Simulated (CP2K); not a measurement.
Consider 3-methylpyridine at its PBE geometry (Å).

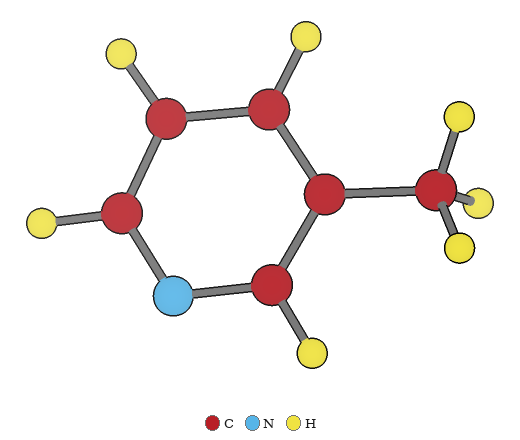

The molecule (carbon red, nitrogen blue, hydrogen yellow).

```xyz
14

C    -2.0886    0.1541    0.0254
C    -0.5952   -0.0242   -0.0206
C     0.2934    1.0259    0.2405
C     1.6672    0.7884    0.2010
C     2.1173   -0.5014   -0.0938
N     1.2906   -1.5289   -0.3546
C    -0.0279   -1.2736   -0.3181
H    -2.5934   -0.5480   -0.6513
H    -2.3821    1.1742   -0.2544
H    -2.4771   -0.0336    1.0384
H    -0.0888    2.0230    0.4675
H     2.3814    1.5890    0.3930
H     3.1866   -0.7239   -0.1296
H    -0.6836   -2.1210   -0.5433
```

Method: CP2K XAS_TDP, all-electron GAPW, PBEh(45%), aug-cc-pVDZ, TDA, GW2X-corrected core level, no relativity.

Q: Predict the bright core excitations at the N K edge.

Leading lines: N6 399.57 eV. The leading line of an atom is its first one with 35 % of the strongest within 2.5 eV of its lowest line over the strength cut. Core ionisation energies at this level: N6 405.30 eV.

The first six lines of each atom with a strength over 0.0015:

| atom | energy (eV) | states | strength, one atom | above the computed threshold |
| --- | --- | --- | --- | --- |
| N6 (bonded to 2 C) | 399.57 | 1 | 0.0513 |  |
|  | 406.28 | 1 | 0.0025 | yes |
|  | 406.52 | 1 | 0.0052 | yes |
|  | 407.01 | 1 | 0.0033 | yes |
|  | 407.17 | 1 | 0.0020 | yes |
|  | 407.49 | 1 | 0.0018 | yes |

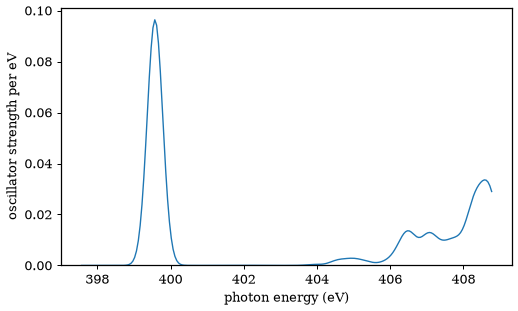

All atoms added, broadened by 0.5 eV.

Lines are vertical, at one geometry, with no vibrational structure. GW2X ionisation energies and lines can be off by 1 to 2 eV either way, and a good line position may hide errors that cancel. These values hold no scalar relativity, about 0.2 eV for N 1s. Rydberg lines, and the discretised continuum above threshold, depend on the basis and the box.

Cost of the run (CP2K, core-level spectrum, PBEh(45%), all-electron, C6H7N, 14 atoms, basis aug-cc-pVDZ): 34 s of wall time on 2 threads of Arm Neoverse V2, shared host.

[Banner, clock and machine lines of the logs are left out without a mark of their own.]

[Logs are printed without paths, hosts, clocks, repeated set-up lines and the standing remarks that a program may print on its own settings, such as how far it seeks lower states.]

[Hosts, paths, dates, database ids (printed as entryN), source tags and the programs' standing remarks are cut or masked in the printed files.]
